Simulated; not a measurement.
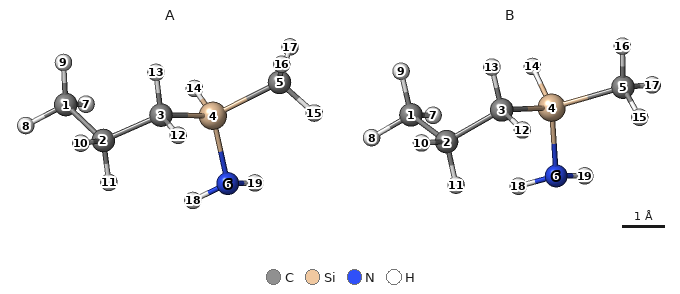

Two geometries of C4H13NSi, drawn at one scale. One is the start of a relaxation, the other its converged end. A ball-and-stick model, seen from a free direction.

These are results of RKS PBE0-D4/STO-3G, not measurements. Set-up: no spin polarisation; force threshold 0.015 eV/Å; at most 40 steps.

Which of the two is the end point?

Structure B is the relaxed one. The run was meant to prepare an end point of a later path (torsion) calculation, from a guessed geometry; whether the relaxed structure still is that end point isn't judged here. The atom that moves furthest after the best rigid fit is H17 (1.06 Å). Largest moves by element: H 1.06 Å, N 0.40 Å, C 0.28 Å, Si 0.21 Å. Near-neighbour distances that change, for instance: C3–Si4 1.773 → 1.877 Å, Si4–H14 1.508 → 1.454 Å, N6–H18 1.001 → 1.047 Å, C5–H17 1.131 → 1.094 Å. Among the angles between lasting bonds that change: N6–Si4–H14 101.7° → 112.8°, H8–C1–H9 114.3° → 108.2°, Si4–C5–H16 116.4° → 111.0°. Among other motions, groups turn about Si4–C5 by about 60°. The energy falls by 13.9 kcal/mol in 16 accepted moves (19 points after the start). Largest force component: 3.6 eV/Å at the start, 0.012 eV/Å at the end. The line search rejected the trial steps at points 12, 13, 16 of the run, counted from 0. The forces were under the threshold at step 15 (counted from 0), but the run went on from there. The run took 100 s on 1 thread of Arm Neoverse V1, with other jobs on the host, peak memory 0.14 GiB.

Limits of the set-up: STO-3G is a minimal basis, so the numbers are rough.
